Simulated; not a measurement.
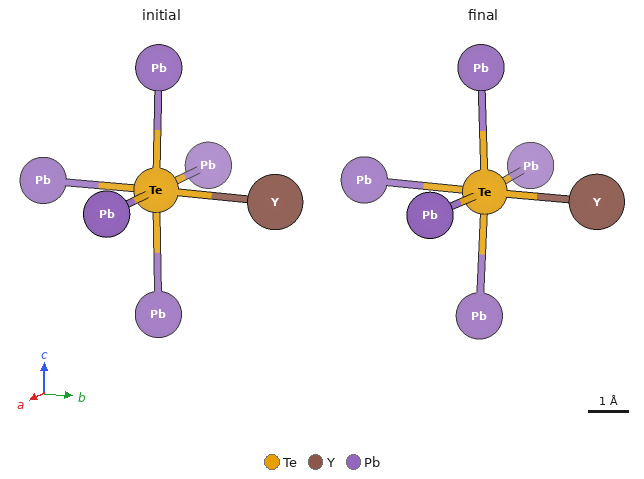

The structure of a defect cell of composition Te$_{32}$Y$_{2}$Pb$_{30}$ before (left) and after (right) a relaxation, at one scale.

The picture is a ball-and-stick view of the atoms within 4.2 Å of the atom that moves most (axes of the cell of the calculation (origin shifted)), seen slightly off an axis.

The atoms of the start lie slightly off their symmetric places, so part of the fall in energy undoes that.

Theory: DFT, PBEsol, PAW, plane waves. (plane-wave cutoff 420 eV; k-point mesh 1 × 1 × 1; mesh shifted by (0.25, 0.25, 0.25); no spin polarisation; atoms relaxed in a fixed cell; force threshold 0.03 eV/Å; at most 80 steps)

What changed between the two?

Answer. The energy falls by 0.635 eV per cell of the calculation in 2 accepted moves (3 points after the start). The largest force component goes from 0.8 to 0.021 eV/Å. The line search rejected the trial step at point 2 of the run. A Te atom moves most: 0.18 Å along [−1 3 −1]. Largest moves by element: Te 0.18 Å, Pb 0.06 Å, Y 0.03 Å. The cell stays as it was. Near-neighbour distances that change, for instance: Pb–Te 3.146 → 3.328 Å, Te–Y 3.270 → 3.109 Å, Pb–Te 3.163 → 3.220 Å, Pb–Te 3.282 → 3.239 Å. Among the angles between lasting bonds that change: Pb–Te–Pb 179.6° → 175.3°, Y–Te–Pb 88.9° → 93.1°, Pb–Te–Pb 91.6° → 87.9°.

Timing: the PBEsol relaxation behind this (64 atoms in its input) took 9.5 s of wall time on one NVIDIA H100 GPU, with 4 threads of AMD EPYC 7R13. Launch command: `dft run in.yaml --threads 4 --pin off --max-ram 42750MiB --runs-dir r --events-out ev --progress --plain --backend cuda --devices 0, --max-vram 37GiB`. The host was shared, so the time is rough. The program was a development build.
